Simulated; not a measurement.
**C2H9GaO: density, localisation and related maps**

Input

```
crystal:
  periodic: [false, false, false]
  atoms:
    - {symbol: C, position_ang: [-0.127679, 1.208100, -0.820334]}
    - {symbol: O, position_ang: [-0.372667, 0.214585, 0.162865]}
    - {symbol: C, position_ang: [0.361677, 0.433063, 1.357339]}
    - {symbol: Ga, position_ang: [-0.323243, -1.797721, -0.565297]}
    - {symbol: H, position_ang: [-0.748912, 0.967934, -1.681010]}
    - {symbol: H, position_ang: [-0.401107, 2.190618, -0.425734]}
    - {symbol: H, position_ang: [0.927022, 1.206293, -1.114378]}
    - {symbol: H, position_ang: [0.094716, 1.405696, 1.779869]}
    - {symbol: H, position_ang: [1.437920, 0.397004, 1.159166]}
    - {symbol: H, position_ang: [0.089564, -0.360141, 2.050968]}
    - {symbol: H, position_ang: [-1.355284, -1.595673, -1.739840]}
    - {symbol: H, position_ang: [-0.780719, -2.491390, 0.774501]}
    - {symbol: H, position_ang: [1.219014, -1.813169, -0.923314]}
basis:
  gaussian: {orbitals: def2-TZVPP}
hamiltonian: {xc: pbe0, dispersion: d4}
output: {orbitals: {seedname: orbitals}}
```

Command:

```sh
dft run in.yaml --threads 4 --pin off --events-out ev --progress --plain --max-ram 10444MiB
```

Geometry: PBE0-D4/def2-TZVP.

These are results of an electronic-structure code, RKS PBE0-D4/def2-TZVPP, not measurements.

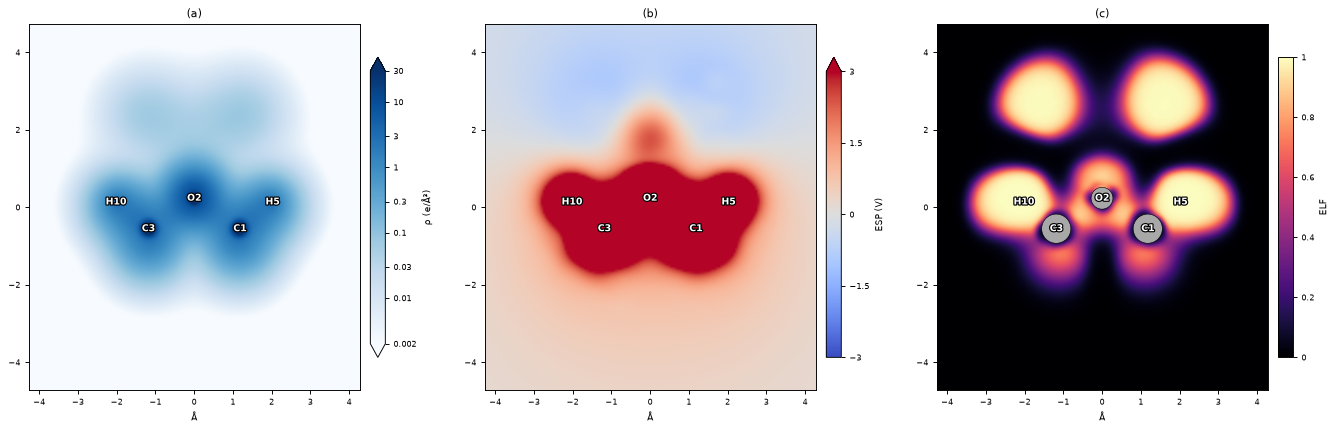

Figure 1. (a) electron density; (b) electrostatic potential; (c) electron localisation function on the plane of atoms O2, C3 and H10. Grey discs cover the atomic cores in the ELF map.

Q: Describe what can be read from this map.

A: The plane passes through C, O and H nuclei. C–O (1.42 Å): ρ is about 2 e/Å³ halfway, with its minimum of 1.7 e/Å³ about 0.5 Å from C; the ELF peaks at about 0.90 between the atoms, as expected for a polar covalent bond. C–H (1.09 Å): ρ is about 2.1 e/Å³ halfway; the ELF climbs to about 1 towards the hydrogen, as it does in any bond to H: an ordinary covalent bond to hydrogen. In this plane, outside the dense part of the molecule, the potential is most negative (−0.9 V) near H11, which lies off the plane.

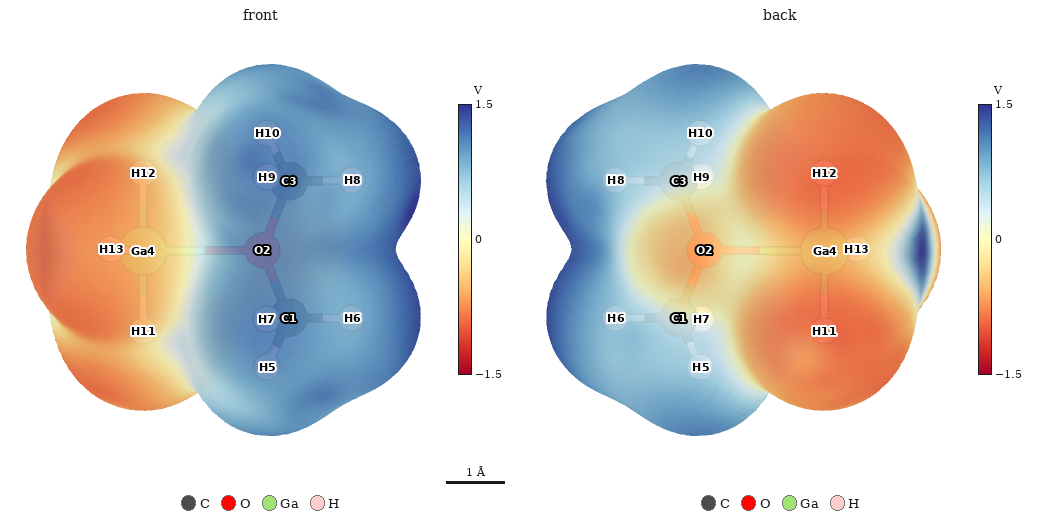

Figure 2. The electrostatic potential painted on the density surface at 0.002 e/bohr³, seen from the front and from behind; red is negative and blue positive.

Q: Where is the surface potential most negative and most positive?

A: The most negative region (about −0.9 V) lies over H11, H12 and H13, the most positive (about +1.4 V) over Ga4, H6 and H8.

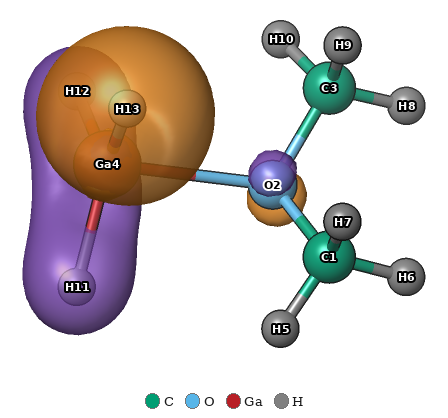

Figure 3. The HOMO at ±0.15 Å⁻³ᐟ² (orange and purple are the two phases), seen at a tilt.

Q: Describe this orbital and give its energy.

A: Its weight (Hirshfeld) is mainly on H13 (about 40 %), Ga4 (about 35 %), H12 (about 10 %) and H11 (about 10 %). Its energy is −7.61 eV.

Run time: the PBE0-D4/def2-TZVPP single point behind this (13 atoms in its input) took 3.5 s (wall time) on 4 threads of Arm Neoverse V2. The host was shared, so the time is rough. The program was a development build.
